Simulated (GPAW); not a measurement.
**Core-hole calculation of the O K edge in ZrPbO3 (Pm-3m)**

What does one-electron theory with a core hole give for the O K edge of ZrPbO3 (Pm-3m)?

Calculated with GPAW 26.7.0; X-ray absorption from dipole matrix elements to empty bands, plane-wave PAW LDA, without spin-orbit coupling.

### 1. The starting structure

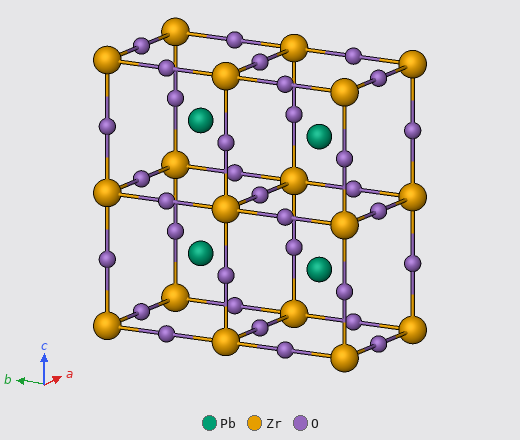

The starting structure, seen from a free direction (lead teal, zirconium orange, oxygen purple). 1×2×2 cells are drawn. Some periodic images of atoms are drawn too.

Coordinates:

```cif
data_structure
_symmetry_space_group_name_H-M 'Pm-3m'
_symmetry_Int_Tables_number 221
_cell_length_a 4.2089
_cell_length_b 4.2089
_cell_length_c 4.2089
_cell_angle_alpha 90.000
_cell_angle_beta 90.000
_cell_angle_gamma 90.000
_cell_volume 74.56
loop_
_atom_site_label
_atom_site_type_symbol
_atom_site_symmetry_multiplicity
_atom_site_Wyckoff_symbol
_atom_site_fract_x
_atom_site_fract_y
_atom_site_fract_z
_atom_site_occupancy
Pb1 Pb 1 b 0.50000 0.50000 0.50000 1
Zr1 Zr 1 a 0.00000 0.00000 0.00000 1
O1 O 3 d 0.00000 0.50000 0.00000 1
```

### 2. The field without a hole

The ground state comes first: it tells whether the system has a gap, which decides how the excited electron is treated.

Input file scf.py:

```python
import numpy as np
from ase import Atoms
from ase.parallel import parprint, paropen
from gpaw import GPAW, PW, FermiDirac, Mixer, MixerDif, setup_paths
from gpaw.test import gen
setup_paths.insert(0, '.')
gen('O', name='nch1s', xcname='LDA', corehole=(1, 0, 0), write_xml=True)
from gpaw.mpi import world
world.barrier()

atoms = Atoms('PbZrO3',
    cell=[[4.208933, 0, 0],
     [0, 4.208933, 0],
     [0, 0, 4.208933]],
    scaled_positions=[[0.5, 0.5, 0.5],
     [0, 0, 0],
     [0, 0.5, 0],
     [0, 0, 0.5],
     [0.5, 0, 0]],
    pbc=True)
atoms.calc = calc = GPAW(legacy_gpaw=True, mode=PW(500, force_complex_dtype=True), xc='LDA', setups={2: 'nch1s'},
    kpts={'size': (6, 6, 6), 'gamma': True}, occupations=FermiDirac(0.05),
    charge=0, mixer=Mixer(0.1, 5, 50), maxiter=150,
    convergence={'density': 0.0001, 'eigenstates': 1e-6}, txt='scf.txt')
energy = atoms.get_potential_energy() + calc.get_reference_energy()
ef = calc.get_fermi_level()
out = dict(energy=energy, fermi=ef, forces=atoms.get_forces().tolist())
parprint(f'all-electron energy {energy:.4f} eV, Fermi level {ef:.4f} eV')
ev = np.array([[calc.get_eigenvalues(k, s) for k in range(len(calc.get_ibz_k_points()))] for s in range(calc.get_number_of_spins())])
out['homo'], out['lumo'], out['counts'] = ev[ev < ef].max(), ev[ev > ef].min(), sorted(set((ev < ef).sum((0, 2)).tolist()))
out['filled'] = (ev[:, 0] < ef).sum(1).tolist()
import json
with paropen('out.json', 'w') as f:
    json.dump(out, f)
```

Started as:

```sh
$ OMP_NUM_THREADS=1 mpirun -n 4 gpaw python scf.py
```

Numbers of over 12 decimals in the logs are rounded to 6 here.

What it wrote:

```text
Input parameters:
  convergence: {density: 0.0001,
                eigenstates: 1e-06}
  kpts: {gamma: True,
         size: (6, 6, 6)}
  maxiter: 150
  mixer: {backend: pulay,
          beta: 0.1,
          method: separate,
          nmaxold: 5,
          weight: 50}
  mode: {ecut: 500.0,
         force_complex_dtype: True,
         name: pw}
  occupations: {fixmagmom: False,
                name: fermi-dirac,
                width: 0.05}
  setups: {2: nch1s}

Initialize ...

[... PAW data sets ...]

Reference energy: -670841.220531  # eV

Spin-paired calculation

[... convergence settings ...]
Symmetries present (total): 16
  [... symmetry matrices ...]

216 k-points: 6 x 6 x 6 Monkhorst-Pack grid + [1/12,1/12,1/12]
40 k-points in the irreducible part of the Brillouin zone
       k-points in crystal coordinates                weights
   0:     0.00000000    0.00000000    0.00000000          1/216
   1:     0.00000000    0.16666667    0.00000000          2/216
   2:     0.00000000    0.33333333    0.00000000          2/216
   3:     0.00000000    0.50000000    0.00000000          1/216
   4:     0.16666667    0.00000000    0.00000000          4/216
   5:     0.16666667    0.00000000    0.16666667          4/216
   6:     0.16666667    0.16666667    0.00000000          8/216
   7:     0.16666667    0.16666667    0.16666667          8/216
   8:     0.16666667    0.33333333    0.00000000          8/216
   9:     0.16666667    0.33333333    0.16666667          8/216
          ...
  39:     0.50000000    0.50000000    0.50000000          1/216

Wave functions: Plane wave expansion
  Cutoff energy: 500.000 eV
  Number of coefficients (min, max): 1863, 1924
  Pulay-stress correction: 0.000000 eV/Ang^3 (de/decut=0.000000)
  Using FFTW library
  Wavefunction extrapolation:
    Improved wavefunction reuse through dual PAW basis

Occupation numbers: Fermi-Dirac:
  width: 0.0500  # eV

Eigensolver
   Davidson(niter=2)

Densities:
  Coarse grid: 24*24*24 grid
  Fine grid: 48*48*48 grid
  Total Charge: 0.000000

Density mixing:
  Method: separate
  Backend: pulay
  Linear mixing parameter: 0.1
  old densities: 5
  Width of damping distribution: 1.1
  Damping of long wavelength oscillations: 50

[... Hamiltonian set-up ...]
Number of atoms: 5
Number of atomic orbitals: 34
Number of bands in calculation: 31
Number of valence electrons: 44
Bands to converge: occupied

... initialized

Initializing position-dependent things.

Density initialized from atomic densities
Creating initial wave functions:
  31 bands from LCAO basis set

Positions:
   0 Pb     2.104467    2.104467    2.104467    ( 0.0000,  0.0000,  0.0000)
   1 Zr     0.000000    0.000000    0.000000    ( 0.0000,  0.0000,  0.0000)
   2 O      0.000000    2.104467    0.000000    ( 0.0000,  0.0000,  0.0000)
   3 O      0.000000    0.000000    2.104467    ( 0.0000,  0.0000,  0.0000)
   4 O      2.104467    0.000000    0.000000    ( 0.0000,  0.0000,  0.0000)

Unit cell:
           periodic     x           y           z      points  spacing
  1. axis:    yes    4.208933    0.000000    0.000000    24     0.1754
  2. axis:    yes    0.000000    4.208933    0.000000    24     0.1754
  3. axis:    yes    0.000000    0.000000    4.208933    24     0.1754

  Lengths:   4.208933   4.208933   4.208933
  Angles:   90.000000  90.000000  90.000000

Effective grid spacing dv^(1/3) = 0.1754

iter:   1   -47.881817
iter:   2   -44.619175   -0.68  -0.92
iter:   3   -41.916419   -0.38  -1.04
iter:   4   -41.933601   -1.75  -1.38
iter:   5   -41.683750   -1.57  -1.46
iter:   6   -41.663503   -2.06  -2.20
iter:   7   -41.660919   -2.65  -2.19
iter:   8   -41.655983c  -3.06  -2.54
iter:   9   -41.654214c  -3.93  -2.69
iter:  10   -41.654201c  -5.05  -3.36
iter:  11   -41.654186c  -6.21c -3.83
iter:  12   -41.654185c  -7.02c -3.90
iter:  13   -41.654186c  -6.94c -3.99
iter:  14   -41.654184c  -7.80c -4.46c

Converged after 14 iterations.

Dipole moment: (-0.000000, -0.000000, -0.000000) |e|*Ang

Energy contributions relative to reference atoms: (reference = -670841.220531)

Kinetic:        +19.537017
Potential:      -26.362747
External:        +0.000000
XC:             -34.929495
Entropy (-ST):   -0.000000
Local:           +0.101040
SIC:             +0.000000
--------------------------
Free energy:    -41.654184
Extrapolated:   -41.654184

Showing only first 2 kpts
 Kpt  Band  Eigenvalues  Occupancy
  0    20      4.95579    2.00000
  0    21      4.95579    2.00000
  0    22      8.92488    0.00000
  0    23      8.92488    0.00000

  1    20      4.89742    2.00000
  1    21      4.89742    2.00000
  1    22      8.93648    0.00000
  1    23      9.41313    0.00000

Fermi level: 6.54174

Gap: 2.146 eV
Transition (v -> c):
  (s=0, k=31, n=21, [0.50, 0.17, 0.50]) -> (s=0, k=24, n=22, [0.50, 0.00, 0.00])
Direct/indirect transitions are different
Direct gap: 2.277 eV
Transition at: (s=0, k=3, n=21, [0.00, 0.50, 0.00])

Forces in eV/Ang:
  0 Pb    0.00000    0.00000    0.00000
  1 Zr   -0.00000    0.00000   -0.00000
  2 O    -0.00000    0.00000   -0.00000
  3 O     0.00000    0.00000    0.00000
  4 O     0.00000    0.00000    0.00000
Scalar-relativistic atomic LDA calculation for O (Oxygen, Z=8)
Core hole in 1s state (1s occupation: 2.0)
300 radial gridpoints.
|------------------------------------------------|
|------------------------------------------------|
[... the atom generator's iteration count ...]

Energy contributions:
-------------------------
Kinetic:      +74.266897
XC:            -7.772280
Potential:   -141.018865
-------------------------
Total:        -74.524248

state      eigenvalue         ekin         rmax
-----------------------------------------------
1s^2.0 :   -18.772897    28.821965        0.130
2s^2.0 :    -0.872866     3.204810        0.874
2p^4.0 :    -0.337925     2.553337        0.813
-----------------------------------------------
(units: Bohr and Hartree)

Generating PAW setup
Kinetic energy of the core from tauc = 57.689706
Cutoffs:
rc(s)=1.300
rc(p)=1.130
rc(d)=1.170
rc(vbar)=1.300
rc(comp)=1.260
rc(nct)=1.300

Kinetic energy of the core states: 57.643930
Charge: 0.0
Core electrons: 2.0
Valence electrons: 6.0
Pseudo-core charge: 0.000776
Shape function alpha=6.299
Pseudo-electron charge 5.666261
state    eigenvalue         norm
--------------------------------
2s(2) :    -0.872866     1.079797
*s    :     0.127134
2p(4) :    -0.337925     0.876472
*p    :     0.662075
*d    :     0.000000
--------------------------------

Diagonalizing with gridspacing h=0.050

state   all-electron     PAW
-------------------------------
2s:      -0.872866    -0.873954
2p:      -0.337925    -0.341740
*d:                    0.050276
*f:                    0.077289
-------------------------------
all-electron energy -670882.8747 eV, Fermi level 6.5417 eV
```

Wall time 13 s (4 MPI ranks of Intel Xeon Platinum 8488C (Sapphire Rapids), shared host); peak memory 0.21 GiB; 49 s of CPU time.

The mesh shows a gap of 2.15 eV, so the hole is first treated in a charged cell, without the excited electron.

### 3. Spectrum without a core hole, O atom 3

This cheap baseline ignores the attraction of the hole: it shows the absorber's empty states as they are in the ground state. The data set with a hole of occupation 0 only carries the core orbital.

The absorber has 2 Zr at 2.10 Å (linear, site symmetry 4/mmm).

Input file xas.py:

```python
import numpy as np
from ase import Atoms
from ase.parallel import parprint, paropen
from gpaw import GPAW, PW, FermiDirac, Mixer, MixerDif, setup_paths
from gpaw.test import gen
setup_paths.insert(0, '.')
gen('O', name='nch1s', xcname='LDA', corehole=(1, 0, 0), write_xml=True)
from gpaw.mpi import world
world.barrier()

atoms = Atoms('PbZrO3',
    cell=[[4.208933, 0, 0],
     [0, 4.208933, 0],
     [0, 0, 4.208933]],
    scaled_positions=[[0.5, 0.5, 0.5],
     [0, 0, 0],
     [0, 0.5, 0],
     [0, 0, 0.5],
     [0.5, 0, 0]],
    pbc=True)
atoms.calc = calc = GPAW(legacy_gpaw=True, mode=PW(500, force_complex_dtype=True), xc='LDA', setups={2: 'nch1s'},
    kpts={'size': (6, 6, 6), 'gamma': True}, occupations=FermiDirac(0.02),
    charge=0, mixer=Mixer(0.1, 5, 50), maxiter=150,
    convergence={'density': 0.0001, 'eigenstates': 1e-6}, txt='scf.txt')
energy = atoms.get_potential_energy() + calc.get_reference_energy()
ef = calc.get_fermi_level()
out = dict(energy=energy, fermi=ef, forces=atoms.get_forces().tolist())
parprint(f'all-electron energy {energy:.4f} eV, Fermi level {ef:.4f} eV')
ev = np.array([[calc.get_eigenvalues(k, s) for k in range(len(calc.get_ibz_k_points()))] for s in range(calc.get_number_of_spins())])
out['homo'], out['lumo'], out['counts'] = ev[ev < ef].max(), ev[ev > ef].min(), sorted(set((ev < ef).sum((0, 2)).tolist()))
out['filled'] = (ev[:, 0] < ef).sum(1).tolist()

from ase.units import Ha
from gpaw.xas import dipole_matrix_elements
nb = int(calc.get_number_of_electrons() / 2) + 53
top, nb = nb, nb + 8 + nb // 12
nscf = calc.fixed_density(kpts={'size': (5, 5, 5), 'gamma': True}, nbands=nb,
    convergence={'bands': top, 'eigenstates': 5e-3}, maxiter=60, txt='nscf.txt')
cell = atoms.cell.array
ops = [cell.T @ U.T @ np.linalg.inv(cell.T) for U in nscf.wfs.kd.symmetry.op_scc]
filled = [22]  # bands filled in the ground state, by spin
E = np.arange(-25, 34, 0.1)
fwhm = np.interp(E, [4, 25], [0.9, 3.5])
Y, X, zero, highest = 0, 0, 1e9, 1e9
for spin in range(nscf.get_number_of_spins()):
    wfs = nscf.wfs
    mine = wfs.bd.get_slice()  # this rank's bands
    A = dipole_matrix_elements(wfs.setups[2])
    eps = np.zeros((wfs.kd.nibzkpts, nb))
    d = np.zeros((3, A.shape[1], wfs.kd.nibzkpts, nb), complex)
    for kpt in wfs.kpt_u:
        if kpt.s == spin and 2 in kpt.P_ani:
            eps[kpt.k, mine] = kpt.eps_n * Ha
            d[:, :, kpt.k, mine] = (kpt.weight * wfs.nspins / 2) ** 0.5 * np.inner(A, kpt.P_ani[2])
    world.sum(eps)
    world.sum(d)
    T = np.einsum('amkn,bmkn->abkn', d, d.conj()).real
    T = sum(np.einsum('ai,ijkn,bj->abkn', R, T, R) for R in ops) / len(ops)
    empty = np.ones_like(eps, bool) & (np.arange(nb) >= filled[spin])
    zero, highest = min(zero, eps[empty].min()), min(highest, eps[:, top - 1].min())
    lines = [(eps, T, empty)] if spin == 0 else lines + [(eps, T, empty)]
for eps, T, empty in lines:
    f = np.einsum('aakn->akn', T).reshape(3, -1)
    x = eps.ravel() - zero
    w = np.interp(x, E, fwhm) / 2.35482
    g = np.exp(-0.5 * ((E[:, None] - x) / w) ** 2) / (w * (2 * np.pi) ** 0.5)
    Y = Y + (f * empty.ravel()) @ g.T
    X = X + (f * ~empty.ravel()) @ g.T
out.update(E=E.round(2).tolist(), xas=Y.tolist(), xes=X.tolist(), zero=zero, valid=highest - zero, nk=len(eps), nb=nb)
for i in range(0, len(E), 10):
    parprint(f'{E[i]:7.2f}', *(f'{v:10.3e}' for v in Y[:, i]))
import json
with paropen('out.json', 'w') as f:
    json.dump(out, f)
```

Started as:

```sh
$ OMP_NUM_THREADS=1 mpirun -n 4 gpaw python xas.py
```

What it wrote:

```text
Input parameters:
  convergence: {density: 0.0001,
                eigenstates: 1e-06}
  kpts: {gamma: True,
         size: (6, 6, 6)}
  maxiter: 150
  mixer: {backend: pulay,
          beta: 0.1,
          method: separate,
          nmaxold: 5,
          weight: 50}
  mode: {ecut: 500.0,
         force_complex_dtype: True,
         name: pw}
  occupations: {fixmagmom: False,
                name: fermi-dirac,
[...]
*p    :     0.662075
*d    :     0.000000
--------------------------------

Diagonalizing with gridspacing h=0.050

state   all-electron     PAW
-------------------------------
2s:      -0.872866    -0.873954
2p:      -0.337925    -0.341740
*d:                    0.050276
*f:                    0.077289
-------------------------------
all-electron energy -670882.8747 eV, Fermi level 5.9125 eV
[...]
32.00  7.335e-05  1.330e-04  7.335e-05
  33.00  6.637e-05  1.147e-04  6.637e-05
[key lines of the parts left out:]
Converged after 14 iterations.
Dipole moment: (-0.000000, -0.000000, -0.000000) |e|*Ang
Free energy:    -41.654184
Fermi level: 5.91251
```

It took 18 s on 4 MPI ranks; peak memory 0.26 GiB.

The O K spectrum, O atom 3, no core hole (energy from the lowest empty level; intensity scaled to a mean of 1 over the first 20 eV):

```
E (eV)  intensity
  -2.0       0.00
  -0.5       0.02
   1.0       0.71
   2.5       2.56
   4.0       1.17
   5.5       0.20
   7.0       0.58
   8.5       1.24
  10.0       1.57
  11.5       1.22
  13.0       0.60
  14.5       0.75
  16.0       1.16
  17.5       0.92
  19.0       0.52
  20.5       0.32
  22.0       0.34
  23.5       0.44
  25.0       0.48
  26.5       0.53
  28.0       0.69
  29.5       0.95
  31.0       1.07
```

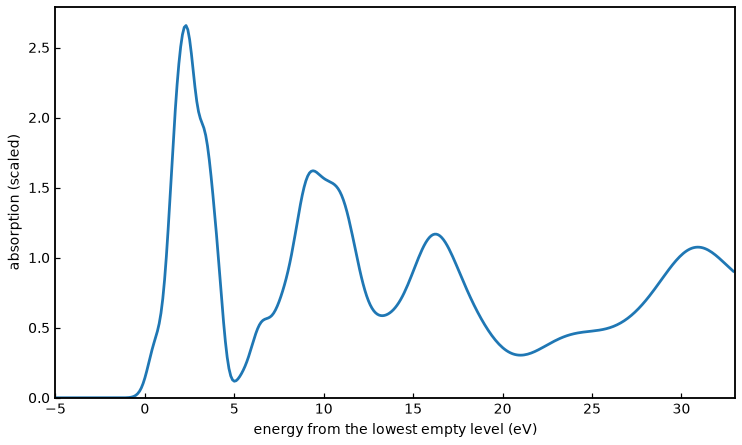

The O K edge, O atom 3, no core hole: main maxima at 2.3, 9.4 and 16.2 eV.

Main maxima below 24 eV (height): 2.3 eV (2.66), 9.4 eV (1.62) and 16.2 eV (1.17). A K edge sees empty p states; the first features are O p mixed into the empty d states of the Zr neighbours, and the broad ones above probably into the cations' higher empty bands.

The same matrix elements for filled bands give the O K emission of O atom 3 (ground-state approximation; energy from the lowest empty level, largest value 1):

```
E (eV)  emission
 -24.0      0.00
 -22.5      0.00
 -21.0      0.00
 -19.5      0.00
 -18.0      0.00
 -16.5      0.00
 -15.0      0.00
 -13.5      0.00
 -12.0      0.00
 -10.5      0.00
  -9.0      0.01
  -7.5      0.00
  -6.0      0.48
  -4.5      0.71
  -3.0      0.89
  -1.5      0.00
   0.0      0.00
   1.5      0.00
   3.0      0.00
```

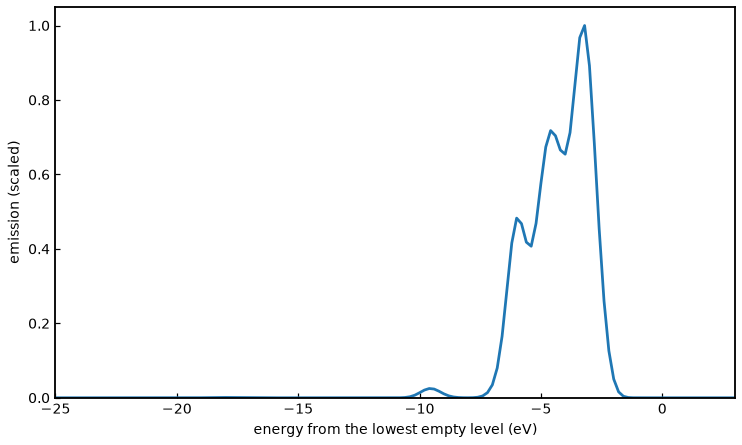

X-ray emission from the filled bands.

Emission maxima: -6.0 eV (0.48), -4.6 eV (0.72) and -3.2 eV (1.00).

### 4. Reference energy of the supercell

The photon energy needs a difference of total energies, so the cell and mesh of the coming hole run are first run without a hole.

scf.py: that of step 2 with these lines changed.

```diff
@@ -10,14 +10,19 @@
 
-atoms = Atoms('PbZrO3',
-    cell=[[4.208933, 0, 0],
-     [0, 4.208933, 0],
-     [0, 0, 4.208933]],
-    scaled_positions=[[0.5, 0.5, 0.5],
+atoms = Atoms('Pb2Zr2O6',
+    cell=[[4.208933, 0, 4.208933],
+     [0, 4.208933, 4.208933],
+     [-4.208933, 0, 4.208933]],
+    scaled_positions=[[0.25, 0.5, 0.75],
+     [0.75, 0.5, 0.25],
      [0, 0, 0],
-     [0, 0.5, 0],
-     [0, 0, 0.5],
-     [0.5, 0, 0]],
+     [0.5, 0, 0.5],
+     [0.75, 0.5, 0.75],
+     [0.25, 0.5, 0.25],
+     [0.25, 0, 0.25],
+     [0.75, 0, 0.75],
+     [0.25, 0, 0.75],
+     [0.75, 0, 0.25]],
     pbc=True)
-atoms.calc = calc = GPAW(legacy_gpaw=True, mode=PW(500, force_complex_dtype=True), xc='LDA', setups={2: 'nch1s'},
-    kpts={'size': (6, 6, 6), 'gamma': True}, occupations=FermiDirac(0.05),
+atoms.calc = calc = GPAW(legacy_gpaw=True, mode=PW(500, force_complex_dtype=True), xc='LDA', setups={4: 'nch1s'},
+    kpts={'size': (4, 4, 4), 'gamma': True}, occupations=FermiDirac(0.02),
     charge=0, mixer=Mixer(0.1, 5, 50), maxiter=150,
```

Started as:

```sh
$ OMP_NUM_THREADS=1 mpirun -n 4 gpaw python scf.py
```

What it wrote:

```text
Input parameters:
  convergence: {density: 0.0001,
                eigenstates: 1e-06}
  kpts: {gamma: True,
         size: (4, 4, 4)}
  maxiter: 150
  mixer: {backend: pulay,
          beta: 0.1,
          method: separate,
          nmaxold: 5,
          weight: 50}
  mode: {ecut: 500.0,
         force_complex_dtype: True,
         name: pw}
  occupations: {fixmagmom: False,
                name: fermi-dirac,
[...]
2s(2) :    -0.872866     1.079797
*s    :     0.127134
2p(4) :    -0.337925     0.876472
*p    :     0.662075
*d    :     0.000000
--------------------------------

Diagonalizing with gridspacing h=0.050

state   all-electron     PAW
-------------------------------
2s:      -0.872866    -0.873954
2p:      -0.337925    -0.341740
*d:                    0.050276
*f:                    0.077289
-------------------------------
all-electron energy -1341765.7594 eV, Fermi level 5.9125 eV
[key lines of the parts left out:]
Converged after 19 iterations.
Dipole moment: (-0.000000, -0.000000, 0.000001) |e|*Ang
Free energy:    -83.318312
Fermi level: 5.91253
```

It took 22 s on 4 MPI ranks; peak memory 0.28 GiB.

Reference energy: -1341765.759 eV with the cores included.

[end of part 1 of 3]

[Banner, clock and machine lines of the logs are left out without a mark of their own.]

[Logs are printed without paths, hosts, clocks, repeated set-up lines and the standing remarks that a program may print on its own settings, such as how far it seeks lower states.]

[Hosts, paths, dates, database ids (printed as entryN), source tags and the programs' standing remarks are cut or masked in the printed files.]

[Lists of maxima count a maximum above −3 eV only where it reaches 4 % of the highest in the window and stands out from its surroundings by 2 % of it (1.5 % where it reaches 55 %); shoulders and weaker maxima are passed over, and of the rest the first, up to two pre-edge ones and the few strongest are named.]
